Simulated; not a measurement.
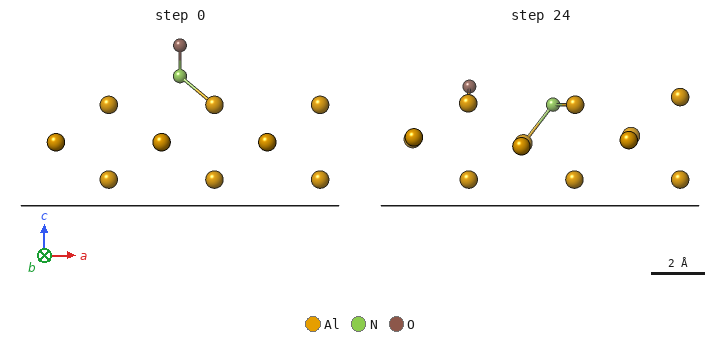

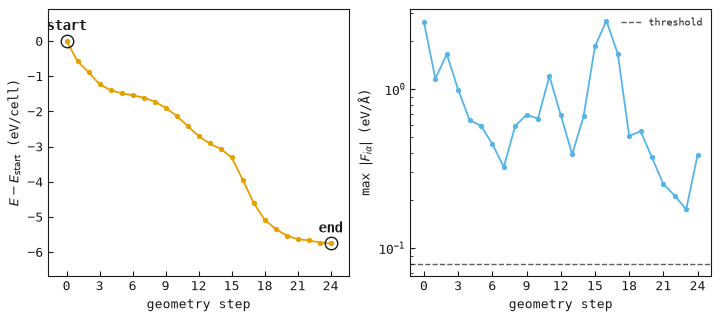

First and last geometry of a constrained relaxation of a slab of composition Al₁₈NO, with the history of the run. Style: ball-and-stick. Shown: the cell of the calculation, outlined in the plane, without the vacuum (origin shifted), along the b axis.

It is NO on Al(110), set down by a guess. The run prepares the start of a later molecular dynamics calculation, from a guessed geometry. 6 atoms are held fixed.

Theory: DFT PBE, scalar-relativistic, plane waves, PAW. Set-up: plane-wave cutoff 420 eV; k-point mesh 1 × 2 × 1; occupations fermi dirac; smearing width 0.15 eV; no spin polarisation; atoms relaxed in a fixed cell; force threshold 0.08 eV/Å; at most 25 steps.

Read the history and describe the run.

The relaxation stopped without meeting its thresholds, so the last structure isn't shown to be converged. It used up its limit of 25 steps. The atom that moves furthest is the O atom (3.16 Å at 60° to the normal (−c side)). By element the largest moves are O 3.16 Å, N 1.29 Å, Al 0.30 Å. The lattice vectors keep their values. Some distances before and after: Al–O 4.028 → 1.749 Å, N–O 1.180 → 3.280 Å, Al–O 3.687 → 1.749 Å, Al–N 2.668 → 1.869 Å. New near contacts form: Al–N (2.67 → 1.87 Å), Al–O (3.69 → 1.75 Å), Al–O (4.03 → 1.75 Å). Near contacts open: N–O (1.18 → 3.28 Å). Over 24 geometry steps the energy falls by 5.754 eV per cell of the calculation. The largest force component goes from 2.6 to 0.39 eV/Å.

Limits of the set-up: the periodic images lie only 5.7 Å apart, so the values are limited by the cell's size.

The PBE relaxation behind this (20 atoms in its input) lasted 2.6 min of wall time on one thread of AMD EPYC 7R13 (Zen 3). The command was `dft run input.yaml --threads 1 --pin off --max-ram 3072MiB --backend cpu --events-out ev --progress --plain --runs-dir out`. The host was shared, and the program was a development build.
